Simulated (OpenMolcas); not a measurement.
# CCSD/6-31+G(d) (Cholesky decomposition, spherical functions) run of CH5NS (SMILES NCS)

Aim: the energy difference between two shapes of CH5NS at CCSD/6-31+G* (Cholesky decomposition, spherical functions), from 2 runs. 

The calculation is run with OpenMolcas 26.06.

11 further runs of the same task are left out: 5 that didn't finish, 6 set aside as unsound or not needed.

### Step 1. The molecule

The species is CH5NS (8 atoms), meant as a singlet with charge 0. SMILES: `NCS`. Geometry: relaxed at GFN2-xTB. This is one conformer, not always the lowest.

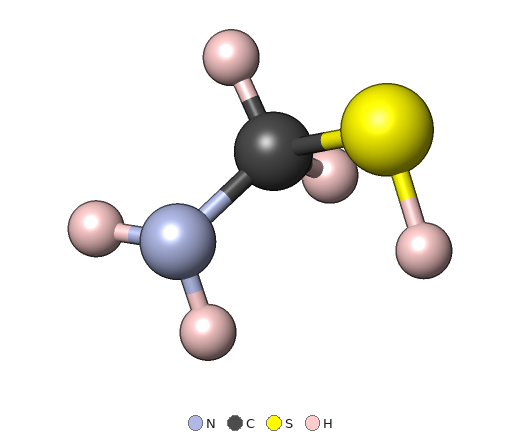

The structure, seen from a chosen angle (nitrogen light blue, carbon dark grey, sulfur yellow, hydrogen pink).

### Step 2. The energy at CCSD/6-31+G(d) (Cholesky decomposition, spherical functions)

run.input

```
>>> EXPORT MOLCAS_PRINT=2

&GATEWAY
  BasLib
  $CurrDir
  Coord
  8
  angstrom
  N       -0.791970       0.673660      -0.128630
  C        0.532760       0.147330      -0.007460
  S        0.577960      -1.212080       1.232110
  H       -0.801430       1.629490      -0.453980
  H       -1.379080       0.102270      -0.723110
  H        1.199210       0.904320       0.405300
  H        0.967320      -0.256650      -0.932170
  H       -0.304770      -1.988340       0.607940
  Basis
  6-31pGs
  Group
  NoSym

&SEWARD
  Low

&SCF
  PrOrbitals
  1 2

&CHCC
  Frozen
  7
```

The basis set 6-31+G* is read from a file made from the Basis Set Exchange's data (not shown).

On the command line:

```sh
$ export MOLCAS_MEM=1860
$ pymolcas run.input > run.log
```

The program printed:

```text
--- Start Module: gateway ---
[...]
--- Stop Module: gateway /rc=_RC_ALL_IS_WELL_ ---
[...]
      Basis functions           68
[...]
--- Start Module: scf ---
[...]
       Convergence after  11 Iterations
[...]
::    Total SCF energy                               -492.7169747650
[...]
      Total spin, S                                     0.0000000000
[...]
      Total electronic charge=   34.000000
      Total            charge=   -0.000000
[...]
      Dipole Moment (debye):
      Origin of the operator (angstrom)=    0.2136   -0.4310    0.5776
                   X= -3.6733E-01               Y=  9.9068E-01               Z= -2.8345E+00           Total=  3.0251E+00
      Quadrupole Moment (debye*angstrom):
[...]
--- Stop Module: scf /rc=_RC_ALL_IS_WELL_ ---
--- Start Module: chcc ---
[...]
--- Stop Module: chcc /rc=_RC_ALL_IS_WELL_ ---
[...]
```

It took 11 s on 1 thread of Arm Neoverse V2, shared host.

### Step 3. The distorted shape, same level

run.inp

```
&GATEWAY
BasLib=$CurrDir
Coord
8
angstrom
N       -0.764776       0.673704      -0.136560
C        0.595713       0.139135       0.054877
S        0.478634      -1.233670       1.175565
H       -0.800489       1.596552      -0.509719
H       -1.389330       0.084600      -0.731970
H        1.178189       0.929770       0.392858
H        0.998741      -0.272689      -0.926321
H       -0.295164      -1.923644       0.579263
Basis=6-31pGs
Group=NoSym
&SEWARD
Low
&SCF
PrOrbitals=1 2
&CHCC
Frozen=7
```

The basis set 6-31+G* is read from a file made from the Basis Set Exchange's data (not shown).

On the command line:

```sh
$ export MOLCAS_MEM=1860
$ pymolcas run.inp > run.log
```

The program printed:

```text
--- Start Module: gateway ---
[...]
--- Stop Module: gateway /rc=_RC_ALL_IS_WELL_ ---
[...]
      Basis functions           68
[...]
--- Start Module: scf ---
[...]
       Convergence after  11 Iterations
[...]
::    Total SCF energy                               -492.6944796192
[...]
      Total spin, S                                     0.0000000000
[...]
      Total electronic charge=   34.000000
      Total            charge=   -0.000000
[...]
      Dipole Moment (debye):
      Origin of the operator (angstrom)=    0.1814   -0.4431    0.5574
                   X= -2.4039E-01               Y=  8.1298E-01               Z= -2.7840E+00           Total=  2.9102E+00
      Quadrupole Moment (debye*angstrom):
[...]
--- Stop Module: scf /rc=_RC_ALL_IS_WELL_ ---
--- Start Module: chcc ---
[...]
--- Stop Module: chcc /rc=_RC_ALL_IS_WELL_ ---
[...]
```

It took 11 s on 1 thread of Arm Neoverse V2, shared host.

### Step 4. Summary of results

Level: CCSD/6-31+G* (Cholesky decomposition, spherical functions), 7 core orbitals frozen.

| quantity | value |
| --- | --- |
| first shape: total energy | -493.17429 Eh |
| first shape: dipole moment (mean-field density) | 3.03 D |
| first shape: HOMO energy (Hartree–Fock orbitals) | -9.65 eV |
| first shape: LUMO energy (Hartree–Fock orbitals) | 1.81 eV |
| first shape: HOMO–LUMO gap (Hartree–Fock orbitals) | 11.46 eV |
| first shape: correlation energy (7 core orbitals frozen) | -457.3 mEh |
| distorted shape: total energy | -493.15009 Eh |
| distorted shape: dipole moment (mean-field density) | 2.91 D |
| distorted shape: HOMO energy (Hartree–Fock orbitals) | -9.64 eV |
| distorted shape: LUMO energy (Hartree–Fock orbitals) | 1.87 eV |
| distorted shape: HOMO–LUMO gap (Hartree–Fock orbitals) | 11.51 eV |
| distorted shape: correlation energy (7 core orbitals frozen) | -455.6 mEh |
| energy change with the atoms displaced | 0.659 eV |

In words: With the atoms displaced the energy rises by 0.66 eV (63.5 kJ/mol). The first shape isn't relaxed at this level, so the change isn't measured from a minimum. Mulliken charges (first shape) of the mean-field density run from -0.84 on N1 to +0.40 on H4; in a basis this large or diffuse they mean little.
